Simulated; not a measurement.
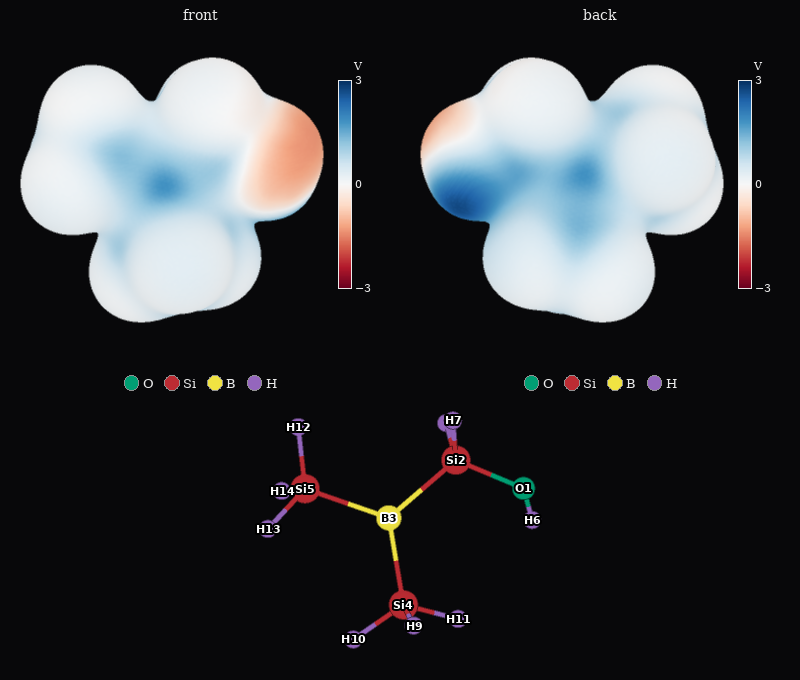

The picture shows: BH₉OSi₃ (SMILES O[SiH2]B([SiH3])[SiH3]). The electrostatic potential painted on the density surface at 0.002 e/bohr³, seen from the front and from behind; the colour scale runs from red (negative) to blue (positive). The bare structure is drawn below in the same view.

Geometry: PBE0-D4/def2-TZVP.

Method: RKS PBE0-D4/def2-TZVPP.

```xyz
14

O    -2.4332    0.9857    1.2248
Si   -1.3672   -0.2778    1.2018
B     0.2063   -0.0959   -0.0099
Si    0.3526    1.4327   -1.2893
Si    1.6482   -1.4837    0.0085
H    -2.7123    1.3417    0.3801
H    -0.9467   -0.4509    2.6163
H    -2.0329   -1.5442    0.7531
H     1.0016    2.5092   -0.4802
H     1.1919    1.1794   -2.4916
H    -0.9697    1.9518   -1.7459
H     1.6648   -2.3687    1.2049
H     3.0000   -0.8776   -0.1503
H     1.3837   -2.3308   -1.1938
```

> Which sites attract a positive test charge, and which a negative one?

A positive charge is drawn to the negative regions and a negative charge to the positive ones. The most negative region (about −1.3 V, or −30 kcal/mol for a unit charge) lies over O1, the most positive (about +2.5 V, or +58 kcal/mol for a unit charge) over H6. O1 is a likely acceptor of a hydrogen bond.

Timing: the PBE0-D4/def2-TZVPP single point behind this (14 atoms in its input) needed 6 s of wall time on 4 threads of Arm Neoverse V2. Launch command: `dft run in.yaml --threads 4 --pin off --events-out ev --progress --plain --max-ram 10444MiB`. The host was shared, and the program was a development build.
